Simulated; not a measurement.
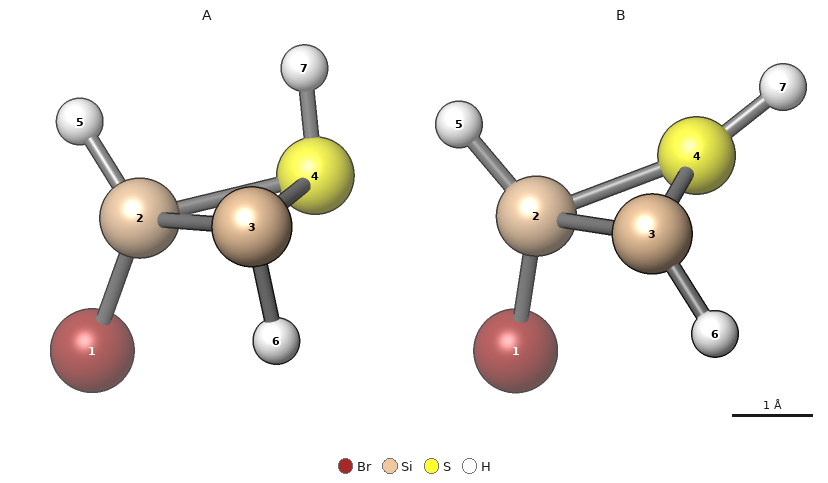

Two geometries of Si$_{2}$H$_{3}$SBr, drawn at one scale. One is the start of a relaxation, the other its converged end. A ball-and-stick model, seen at a tilt.

Theory: RKS B3LYP-D4/def2-SVP. Set-up: no spin polarisation; force threshold 0.02 eV/Å; at most 50 steps.

Which of the two is the end point?

Structure A is the relaxed one. The run was meant to prepare an end point of a later path (hydrogen shift) calculation, from a guessed geometry; whether the relaxed structure still is that end point isn't judged here. The energy falls by 2.308 eV in 9 accepted moves (11 points after the start). The largest force component goes from 3.8 to 0.017 eV/Å. The line search rejected the trial steps at points 7, 9 of the run, counted from 0. The atom that moves furthest after the best rigid fit is H7 (0.84 Å). Largest moves by element: H 0.84 Å, S 0.50 Å, Si 0.43 Å, Br 0.12 Å. Some distances before and after: Si3–S4 2.086 → 2.511 Å, Si2–S4 2.144 → 2.299 Å, Si2–Si3 2.195 → 2.336 Å, Br1–Si2 2.132 → 2.244 Å. Among the angles between lasting bonds that change: Si2–S4–H7 162.3° → 96.6°, Si2–Si3–H6 122.4° → 85.8°, S4–Si3–H6 111.7° → 84.5°. Cost: 22 s on 2 threads of Intel(R) Xeon(R) 6975P-C (Granite Rapids), with other jobs on the host, peak memory 0.26 GiB.
